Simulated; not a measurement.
**Run report: GeH5, geometry relaxation**

- system: GeH5, multiplicity 2
- method: UKS PBE-D4/def2-SVP

The input holds or restrains some coordinates. It belongs to a series of runs on one base structure; here: pulled along the bonds that form and break, towards end B. Figures and captions count atoms from 1; the log counts them from 0 in places.

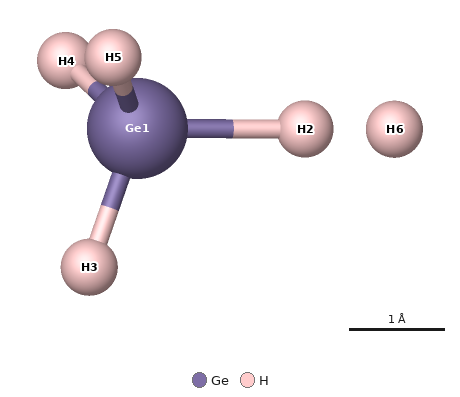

Figure 1. The structure as given in the input (ball-and-stick view, seen at a tilt; atoms are numbered from 1 in the order of the input). Sticks mark near contacts.

### The input
```yaml
crystal:
  periodic: [false, false, false]
  atoms:
    - { symbol: Ge, position_ang: [0.0, 0.0, 0.0] }
    - { symbol: H, position_ang: [0.0, 0.0, 1.8] }
    - { symbol: H, position_ang: [1.4616, 0.0, -0.5162] }
    - { symbol: H, position_ang: [-0.73, 1.2648, -0.5162] }
    - { symbol: H, position_ang: [-0.73, -1.2648, -0.5162] }
    - { symbol: H, position_ang: [0.0, 0.0, 2.76] }
magnetization:
  spin_polarized: true
  initial_magnetization: 1
basis:
  gaussian: { orbitals: def2-SVP }
hamiltonian:
  xc: pbe
  dispersion: d4
relax:
  f_tol: 0.15
  max_steps: 25
  restrain:
    - { distance: [1, 5], at: 0.66, k: 30.0 }
    - { distance: [0, 1], at: 2.75, k: 30.0 }
output:
  orbitals: {}
```

Machine: 1 thread of Arm Neoverse V1, 24 GiB of memory available, shared host.

Launched with:
```bash
dft run input.yaml --threads 1 --pin off --max-ram 2048MiB --backend cpu --events-out ev --progress --plain --runs-dir out
```

### Log
```
The last accepted step is kept in [file] (removed where the run ends without a failure and the disk answers)
Engine: dft, aarch64-unknown-linux-gnu
Functional definition: PBE
  parameter kappa = 0.804
  parameter beta = 0.06672455060314922
  exchange = pbe_x(kappa = kappa, mu = beta*pi^2/3)
  correlation = pbe_c(beta = beta)
641 factors; their error is unknown
mean field evaluation 1: about -56579.9623 eV, gradient 1.5e1 eV
mean field evaluation 2: about -56580.3072 eV, gradient 1.6e1 eV
mean field evaluation 4: about -56580.7679 eV, gradient 3.1e-1 eV
mean field evaluation 8: about -56580.7329 eV, gradient 4.5e-2 eV
mean field evaluation 16: about -56580.7330 eV, gradient 1.8e-5 eV
mean field -56580.73296112 eV, -2079.3035845228 hartree, gradient 1.8e-5 eV, S^2 0.754155; 0 other end points of the search recorded, 0 dependent functions left out
the calculation of the forces begins
reference -56580.73299468 eV, -2079.3035857563 hartree; 19, 18 occupied and 38, 39 virtual orbitals, 641 factors
relax step   1: F+E_penalty+E_count = -56580.79613483 eV  Δ(F+E_penalty+E_count) = +0.000e0 eV  max|allowed force component| = 1.299e0 eV/Å  E_restraint = 14.88750000 eV  max|allowed force component, restraints' pulls added| = 3.880e1 eV/Å  Δτ_max = 0.0000 Å  (26 SCF iters, accepted)
  distance H 1 - H 5 = 0.9600 Å
  distance Ge 0 - H 1 = 1.8000 Å
these checks for a lower state are left out or cut short: starts, cluster_reference, orbital_swaps, neighbouring_geometries, increment
641 factors; their error is unknown
mean field -56580.87041417 eV, -2079.3086358293 hartree, gradient 2.8e-5 eV, S^2 0.752355; 0 other end points of the search recorded, 0 dependent functions left out
the calculation of the forces begins
reference -56580.87044497 eV, -2079.3086369612 hartree; 19, 18 occupied and 38, 39 virtual orbitals, 641 factors
relax step   2: F+E_penalty+E_count = -56580.92882925 eV  Δ(F+E_penalty+E_count) = -1.327e-1 eV  max|allowed force component| = 1.749e0 eV/Å  E_restraint = 5.36298377 eV  max|allowed force component, restraints' pulls added| = 1.924e1 eV/Å  Δτ_max = 0.1949 Å  (28 SCF iters, accepted)
  distance H 1 - H 5 = 0.7501 Å
  distance Ge 0 - H 1 = 2.1589 Å
these checks for a lower state are left out or cut short: starts, cluster_reference, orbital_swaps, neighbouring_geometries, increment
641 factors; their error is unknown
mean field -56580.65548504 eV, -2079.3007373296 hartree, gradient 4.6e-5 eV, S^2 0.752801; 0 other end points of the search recorded, 0 dependent functions left out
the calculation of the forces begins
reference -56580.65551579 eV, -2079.3007384595 hartree; 19, 18 occupied and 38, 39 virtual orbitals, 641 factors
relax step   3: F+E_penalty+E_count = -56580.71179690 eV  Δ(F+E_penalty+E_count) = +2.170e-1 eV  max|allowed force component| = 4.984e0 eV/Å  E_restraint = 0.83186181 eV  max|allowed force component, restraints' pulls added| = 6.638e0 eV/Å  Δτ_max = 0.1951 Å  (29 SCF iters, accepted)
  distance H 1 - H 5 = 0.6703 Å
  distance Ge 0 - H 1 = 2.5147 Å
these checks for a lower state are left out or cut short: starts, cluster_reference, orbital_swaps, neighbouring_geometries, increment
641 factors; their error is unknown
mean field evaluation 32: about -56580.9586 eV, gradient 3.4e-2 eV
mean field -56580.92349535 eV, -2079.3105865269 hartree, gradient 5.4e-5 eV, S^2 0.752927; 0 other end points of the search recorded, 0 dependent functions left out
the calculation of the forces begins
reference -56580.92352654 eV, -2079.3105876727 hartree; 19, 18 occupied and 38, 39 virtual orbitals, 641 factors
relax step   4: F+E_penalty+E_count = -56580.97704398 eV  Δ(F+E_penalty+E_count) = -2.652e-1 eV  max|allowed force component| = 1.539e0 eV/Å  E_restraint = 0.08470519 eV  max|allowed force component, restraints' pulls added| = 9.908e-1 eV/Å  Δτ_max = 0.1996 Å  (25 SCF iters, accepted)
  distance H 1 - H 5 = 0.7349 Å
  distance Ge 0 - H 1 = 2.7443 Å
these checks for a lower state are left out or cut short: starts, cluster_reference, orbital_swaps, neighbouring_geometries, increment
641 factors; their error is unknown
mean field -56581.06728438 eV, -2079.3158706760 hartree, gradient 2.3e-5 eV, S^2 0.751458; 0 other end points of the search recorded, 0 dependent functions left out
the calculation of the forces begins
reference -56581.06731560 eV, -2079.3158718232 hartree; 19, 18 occupied and 38, 39 virtual orbitals, 641 factors
relax step   5: F+E_penalty+E_count = -56581.11989961 eV  Δ(F+E_penalty+E_count) = -1.429e-1 eV  max|allowed force component| = 1.676e0 eV/Å  E_restraint = 0.07484712 eV  max|allowed force component, restraints' pulls added| = 5.431e-1 eV/Å  Δτ_max = 0.1811 Å  (30 SCF iters, accepted)
  distance H 1 - H 5 = 0.7306 Å
  distance Ge 0 - H 1 = 2.7499 Å
these checks for a lower state are left out or cut short: starts, cluster_reference, orbital_swaps, neighbouring_geometries, increment
641 factors; their error is unknown
mean field -56581.05013106 eV, -2079.3152403032 hartree, gradient 2.7e-5 eV, S^2 0.751587; 0 other end points of the search recorded, 0 dependent functions left out
the calculation of the forces begins
reference -56581.05016229 eV, -2079.3152414511 hartree; 19, 18 occupied and 38, 39 virtual orbitals, 641 factors
relax step   6: F+E_penalty+E_count = -56581.10283708 eV  Δ(F+E_penalty+E_count) = +1.706e-2 eV  max|allowed force component| = 2.012e0 eV/Å  E_restraint = 0.05993307 eV  max|allowed force component, restraints' pulls added| = 1.248e-1 eV/Å  Δτ_max = 0.0412 Å  (26 SCF iters, rejected (line search))
  distance H 1 - H 5 = 0.7231 Å
  distance Ge 0 - H 1 = 2.7535 Å
these checks for a lower state are left out or cut short: starts, cluster_reference, orbital_swaps, neighbouring_geometries, increment
641 factors; their error is unknown
mean field -56581.05858530 eV, -2079.3155509909 hartree, gradient 2.9e-5 eV, S^2 0.751496; 0 other end points of the search recorded, 0 dependent functions left out
the calculation of the forces begins
reference -56581.05861652 eV, -2079.3155521383 hartree; 19, 18 occupied and 38, 39 virtual orbitals, 641 factors
relax step   7: F+E_penalty+E_count = -56581.11122200 eV  Δ(F+E_penalty+E_count) = +8.678e-3 eV  max|allowed force component| = 1.936e0 eV/Å  E_restraint = 0.06291366 eV  max|allowed force component, restraints' pulls added| = 4.292e-3 eV/Å  Δτ_max = 0.0142 Å  (26 SCF iters, accepted)
  distance H 1 - H 5 = 0.7247 Å
  distance Ge 0 - H 1 = 2.7535 Å
641 factors; their error is unknown
mean field evaluation 64: about -56581.0932 eV, gradient 6.2e-2 eV
```

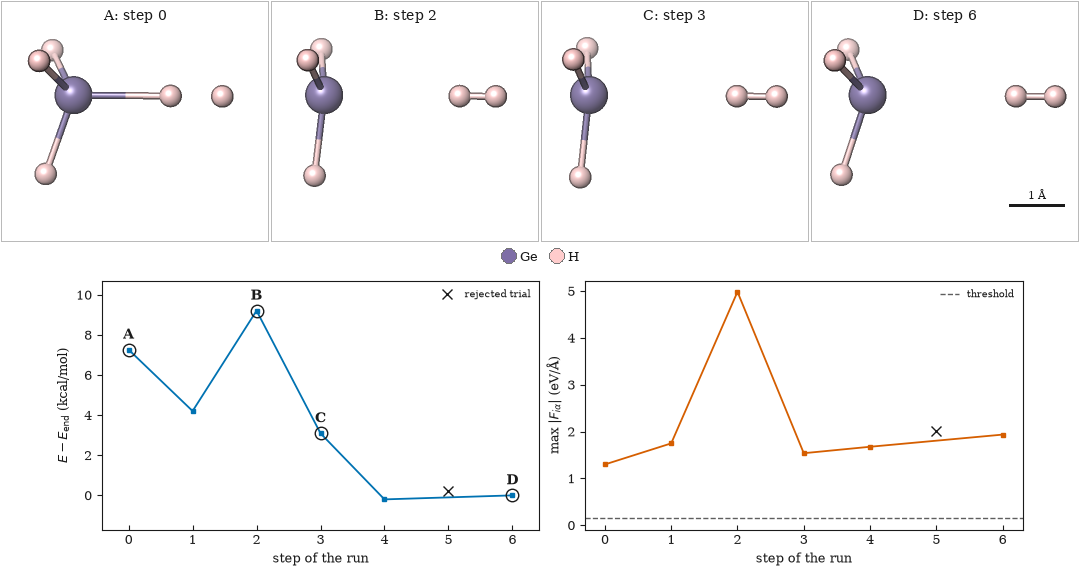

Figure 2. Frames of the restrained relaxation (ball-and-stick view, seen on its broad side) above the curves, on which the letters mark them (the first geometry is step 0 here and step 1 in the log).

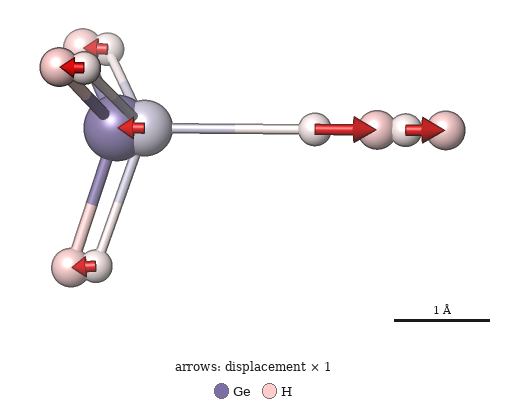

Figure 3. Start (faint) and end (solid) with the displacements as red arrows, at true length (ball-and-stick view, seen on its broad side). The two geometries are laid on each other by the best rigid fit. After 6 geometry steps the energy has fallen by 7.27 kcal/mol. Largest force component: 1.3 eV/Å at the start, 1.9 eV/Å at the end. The line search rejected the trial step at point 5 (counted from 0) and went back. The atom that moves furthest after the best rigid fit is H2 (0.66 Å). Largest moves by element: H 0.66 Å, Ge 0.29 Å. Among the contacts that change: Ge1–H2 1.800 → 2.753 Å, H2–H6 0.960 → 0.725 Å, Ge1–H3 1.550 → 1.556 Å. New bonds form: H2–H6 (0.96 → 0.72 Å). (Atoms are counted from 1 in the order of the input.)

```
mean field -56581.05858530 eV, -2079.3155509909 hartree, gradient 2.9e-5 eV, S^2 0.751496; 1 other end points of the search recorded, 0 dependent functions left out
the calculation of the forces begins
reference -56581.05861652 eV, -2079.3155521383 hartree; 19, 18 occupied and 38, 39 virtual orbitals, 641 factors
Total energy: -56581.11125323 eV, -2079.3174865014 hartree
Atom 0 at     0.000521     0.000000    -0.294574 Å, force     0.000163     0.000000    -0.103453 eV/Å
Atom 1 at    -0.000100     0.000000     2.458909 Å, force     0.000431    -0.000000    -1.834597 eV/Å
Atom 2 at     1.478796    -0.000000    -0.779071 Å, force     0.004024    -0.000000     0.000771 eV/Å
Atom 3 at    -0.738679     1.280328    -0.778721 Å, force    -0.002081     0.003253     0.000747 eV/Å
Atom 4 at    -0.738679    -1.280328    -0.778721 Å, force    -0.002081    -0.003253     0.000747 eV/Å
Atom 5 at    -0.000260    -0.000000     3.183578 Å, force    -0.000457    -0.000000     1.935785 eV/Å
Dipole moment:    -0.000013     0.000000    -0.004909 e Å
```

### Trajectory as extended XYZ (Å, eV, eV/Å), 7 frames, from step=1 to step=7
```
6
Properties=species:S:1:pos:R:3:forces:R:3 step=1 energy=-56580.79613
Ge    0.0000    0.0000    0.0000    0.0178   0.0000  -0.5605
H     0.0000    0.0000    1.8000    0.0000   0.0000   1.2991
H     1.4616    0.0000   -0.5162    0.0849   0.0000   0.0101
H    -0.7300    1.2648   -0.5162   -0.0514   0.0889   0.0039
H    -0.7300   -1.2648   -0.5162   -0.0514  -0.0889   0.0039
H     0.0000    0.0000    2.7600    0.0000   0.0000  -0.7565
6
Properties=species:S:1:pos:R:3:forces:R:3 step=2 energy=-56580.92883
Ge    0.0002    0.0000   -0.1640    0.0143   0.0000   0.2961
H     0.0000    0.0000    1.9949    0.0000   0.0000  -1.1946
H     1.4704    0.0000   -0.5215    0.5430   0.0000  -0.2810
H    -0.7345    1.2725   -0.5215   -0.2786   0.4829  -0.2846
H    -0.7345   -1.2725   -0.5215   -0.2786  -0.4829  -0.2846
H     0.0000    0.0000    2.7450   -0.0001   0.0000   1.7488
6
Properties=species:S:1:pos:R:3:forces:R:3 step=3 energy=-56580.71180
Ge    0.0004    0.0000   -0.3591    0.0044   0.0000   0.4196
H    -0.0001    0.0000    2.1557   -0.0004   0.0000  -4.6957
H     1.4937    0.0000   -0.5370    0.5658   0.0000  -0.2355
H    -0.7462    1.2929   -0.5371   -0.2851   0.4946  -0.2361
H    -0.7462   -1.2929   -0.5371   -0.2851  -0.4946  -0.2361
H     0.0000    0.0000    2.8259    0.0004   0.0000   4.9839
6
Properties=species:S:1:pos:R:3:forces:R:3 step=4 energy=-56580.97704
Ge    0.0005    0.0000   -0.4537    0.0001   0.0000   0.4487
H    -0.0005    0.0000    2.2906   -0.0011   0.0000  -1.4286
H     1.5233    0.0000   -0.6171    0.0620   0.0000  -0.1862
H    -0.7610    1.3188   -0.6169   -0.0311   0.0541  -0.1864
H    -0.7610   -1.3188   -0.6169   -0.0311  -0.0541  -0.1864
H     0.0002    0.0000    3.0255    0.0011   0.0000   1.5388
6
Properties=species:S:1:pos:R:3:forces:R:3 step=5 energy=-56581.11990
Ge    0.0005    0.0000   -0.2829    0.0000   0.0000  -0.1907
H    -0.0004    0.0000    2.4670   -0.0008   0.0000  -1.5789
H     1.4704    0.0000   -0.7902    0.0475   0.0000   0.0311
H    -0.7345    1.2730   -0.7901   -0.0238   0.0412   0.0311
H    -0.7345   -1.2730   -0.7901   -0.0238  -0.0412   0.0311
H     0.0000    0.0000    3.1977    0.0009   0.0000   1.6762
6
Properties=species:S:1:pos:R:3:forces:R:3 step=6 energy=-56581.10284 accepted=F
Ge    0.0005    0.0000   -0.3151    0.0000   0.0000   0.0186
H    -0.0001    0.0000    2.4385    0.0003   0.0000  -1.9070
H     1.4960    0.0000   -0.7581   -0.1120   0.0000  -0.0411
H    -0.7473    1.2952   -0.7578    0.0560  -0.0970  -0.0411
H    -0.7473   -1.2952   -0.7578    0.0560   0.0970  -0.0411
H    -0.0002    0.0000    3.1616   -0.0003   0.0000   2.0118
6
Properties=species:S:1:pos:R:3:forces:R:3 step=7 energy=-56581.11122
Ge    0.0005    0.0000   -0.2946    0.0002   0.0000  -0.1035
H    -0.0001    0.0000    2.4589    0.0004   0.0000  -1.8346
H     1.4788    0.0000   -0.7791    0.0040   0.0000   0.0008
H    -0.7387    1.2803   -0.7787   -0.0021   0.0033   0.0007
H    -0.7387   -1.2803   -0.7787   -0.0021  -0.0033   0.0007
H    -0.0003    0.0000    3.1836   -0.0005   0.0000   1.9358
```

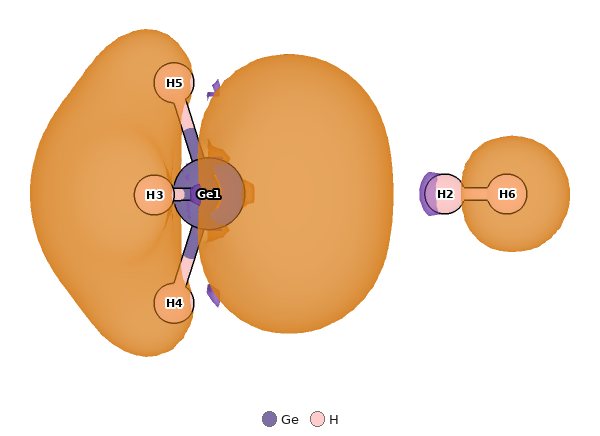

Figure 4. Isosurfaces of the spin density at +0.008 (orange) and −0.008 e/Å³ (purple), seen face on. The unpaired spin (1 electron) lies mostly on Ge1 (about 0.8), in electrons by Hirshfeld's partition.

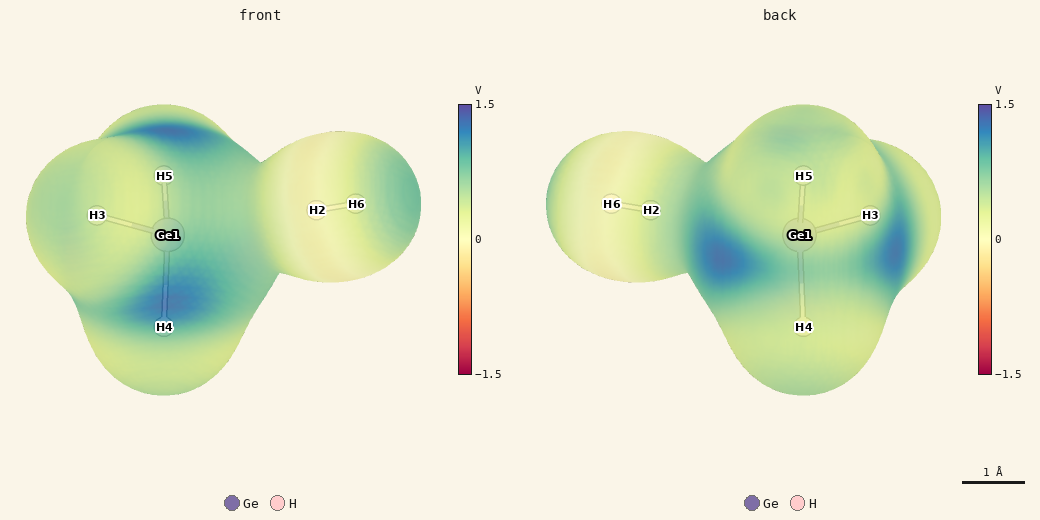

Figure 5. The electrostatic potential painted on the density surface at 0.004 e/bohr³, seen at a tilt and from behind; red is negative and blue positive.

### Key numbers

| quantity | value |
| --- | --- |
| outcome | converged under the restraints of the input |
| total energy | −56581.1113 eV |
| mean-field energy | −56581.0586 eV |
| ⟨S²⟩ | 0.751 |
| largest force (length of the vector) at the end, held atoms and coordinates included | 1.936 eV/Å |
| wall time | 13 s |
| peak memory | 0.1 GiB |
